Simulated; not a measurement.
# Single-point calculation of C₄H₉Si

C₄H₉Si, multiplicity 2, computed with wB97M-V/def2-SVP, UKS.

The geometry was optimised with PBE0/def2-SVP.

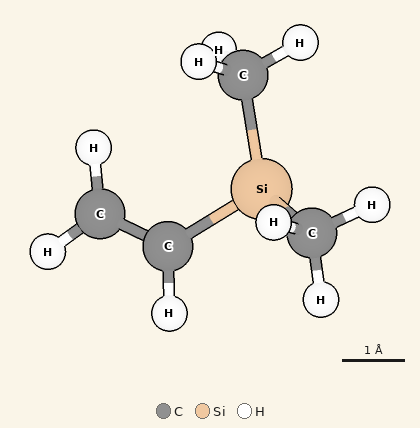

Figure 1. The structure (ball-and-stick view, seen at a tilt).

## Input
```yaml
crystal:
  periodic: [false, false, false]
  atoms:
    - {symbol: C, position_ang: [-2.568282, -0.412743, 0.529305]}
    - {symbol: C, position_ang: [-1.641252, -0.125247, -0.403438]}
    - {symbol: Si, position_ang: [0.190472, -0.051454, -0.120215]}
    - {symbol: C, position_ang: [0.713491, -0.925174, 1.466413]}
    - {symbol: C, position_ang: [1.164227, -0.636827, -1.625374]}
    - {symbol: H, position_ang: [-3.641632, -0.387912, 0.310435]}
    - {symbol: H, position_ang: [-2.295711, -0.686279, 1.555015]}
    - {symbol: H, position_ang: [-2.002442, 0.149612, -1.404932]}
    - {symbol: H, position_ang: [0.195629, -0.508060, 2.343588]}
    - {symbol: H, position_ang: [1.795865, -0.815154, 1.633916]}
    - {symbol: H, position_ang: [0.483645, -2.003433, 1.415048]}
    - {symbol: H, position_ang: [1.033481, -1.721501, -1.782086]}
    - {symbol: H, position_ang: [0.826155, -0.119737, -2.536587]}
    - {symbol: H, position_ang: [2.240326, -0.438911, -1.504748]}
basis:
  gaussian: {orbitals: def2-SVP}
magnetization: {spin_polarized: true, initial_magnetization: 1}
hamiltonian: {xc: {name: wB97M-V}}
```

Run on 8 threads of Arm Neoverse V2, 24 GiB of memory available, shared host.

Run as:
```bash
dft run molecule.yaml --threads 8 --pin off --max-ram 17400MiB --events-out events.jsonl --progress --plain --runs-dir runs
```

## What the program printed
```
Functional definition: wB97M-V
  name "wB97M-V"
  parameter omega = 0.3/bohr
  parameter cx = 0.15
  parameter cx01 = 1.007
  parameter cx10 = 0.259
  parameter css00 = 0.443
  parameter css04 = -1.437
  parameter css10 = -4.535
  parameter css20 = -3.390
  parameter css43 = 4.278
  parameter cos00 = 1.000
  parameter cos10 = 1.358
  parameter cos20 = 2.924
  parameter cos21 = -8.812
  parameter cos60 = -1.390
  parameter cos61 = 9.142
  parameter b = 6.0
  parameter c = 0.01
  gx(w, u) = 1 - cx + cx01*u + cx10*w
  gss(w, u) = css00 + css04*u^4 + css10*w + css20*w^2 + css43*w^4*u^3
  gos(w, u) = cos00 + cos10*w + (cos20 + cos21*u)*w^2 + (cos60 + cos61*u)*w^6
  exchange = spin_sum(e_x_unif_sr(omega)*gx(b97_w, b97_u_x)) + cx*exact_x_sr(omega) + exact_x_lr(omega)
  correlation = spin_sum(e_c_pw_mod_same_spin*gss(b97_w, b97_u_same))
      + integral(e_c_pw_mod_opposite_spin*gos(b97_w_opposite, b97_u_opposite)) + vv10(b, c)
1350 factors; their error is unknown
372 factors; integrals over basis functions are off by at most 1.2e-5 eV
mean field evaluation 1: about -12155.5468 eV, gradient 3.5e1 eV
mean field evaluation 2: about -12158.4717 eV, gradient 2.6e1 eV
mean field evaluation 4: about -12162.1259 eV, gradient 1.4e0 eV
mean field evaluation 8: about -12162.1699 eV, gradient 1.1e-1 eV
mean field evaluation 16: about -12162.1618 eV, gradient 9.9e-4 eV
mean field -12162.16182907 eV, -446.9512034089 hartree, gradient 4.8e-5 eV, S^2 0.758071; 0 other end points of the search recorded, 0 dependent functions left out
reference -12162.16187477 eV, -446.9512050882 hartree; 24, 23 occupied and 95, 96 virtual orbitals, 1350 factors
Total energy: -12162.16187477 eV, -446.9512050882 hartree
```

## Results in brief

```csv
quantity,value
outcome,converged
total energy,−446.951205 hartree
basis functions,119
⟨S²⟩,0.758
SCF solution under orbital rotations,stable
wall time,5.1 s (CPU time 36 s)
peak memory,0.67 GiB
```
